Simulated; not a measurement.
# Mo: one candidate structure

Where does Mo go from the start given, dhcp type (P6_3/mmc, No. 194)?

Computed with an electronic-structure code (DFT r2SCAN, scalar-relativistic, plane waves, PAW, unless a step's input says otherwise).

### Step 1. The starting structure

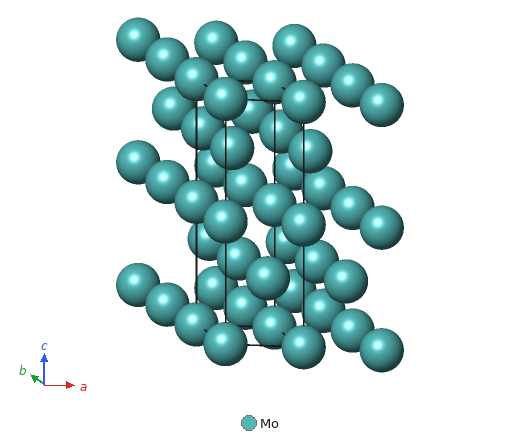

The starting structure, seen slightly off an axis (molybdenum teal). 2×3×1 cells are drawn. Atoms on the faces are drawn again on the opposite ones.

As a file:

```
CELL_PARAMETERS angstrom
2.89846 0.00000 0.00000
-1.44923 2.51014 0.00000
0.00000 0.00000 9.34812
ATOMIC_POSITIONS crystal
Mo 0.00000 0.00000 0.00000
Mo 0.00000 0.00000 0.50000
Mo 0.33333 0.66667 0.75000
Mo 0.66667 0.33333 0.25000
```

### Step 2. Quick check of gap, pressure and forces

The input, input.yaml:

```yaml
crystal:
  lattice:
    - [2.89846476, 0.0, 0.0]
    - [-1.4492323799, 2.5101441141, 0.0]
    - [0.0, 0.0, 9.3481209292]
  atoms:
    - { symbol: Mo, position: [0.0, 0.0, 0.0] }
    - { symbol: Mo, position: [0.0, 0.0, 0.5] }
    - { symbol: Mo, position: [0.3333333333, 0.6666666667, 0.75] }
    - { symbol: Mo, position: [0.6666666667, 0.3333333333, 0.25] }
basis:
  ecutwfc: 500
kpoints:
  mp_grid: { grid: [9, 9, 2] }
hamiltonian:
  xc: r2scan
scf:
  occupations: { method: gaussian, width: 0.1 }
  lower_state_search: "off"
output:
  forces: true
  stress: true
  eigenvalues: true
```

Log, cut to the lines that bear on the results:

```text
[...]
SCF converged after 7 iterations
Free energy (F): -19868.084207 eV
[...]
E sigma→0 (E₀):  -19868.072269 eV
Entropy (-TS):   -0.023876 eV (-5.969 meV/atom)
Fermi energy:    18.741153 eV
[...]
--- Forces (eV/Å), atoms counted from 1 ---
  atom   1  Mo     0.00000000    -0.00000000     0.00000000
  atom   2  Mo    -0.00000000    -0.00000000     0.00000000
  atom   3  Mo    -0.00000000     0.00000000     0.00000000
  atom   4  Mo     0.00000000    -0.00000000     0.00000000
[...]
--- Stress (GPa, compression-positive) ---
      -17.202253      -0.000000       0.000000
        0.000000     -17.202253       0.000000
        0.000000       0.000000     -13.385493
  P = ⅓ Tr σ = -15.9300 GPa (-159.300 kbar)
--- Band table (eV; the first three rows and the last of 24) ---
[...]
```

Wall time 3.3 s (1 thread of an x86-64 CPU, shared host); peak memory 0.66 GiB.

The probe gives pressure -15.9 GPa, largest force 0.00 eV/Å, gap on this mesh none (metal). Stress or forces are large, so a loose relaxation on a coarse mesh comes first.

(Part 1 of 4 ends here.)
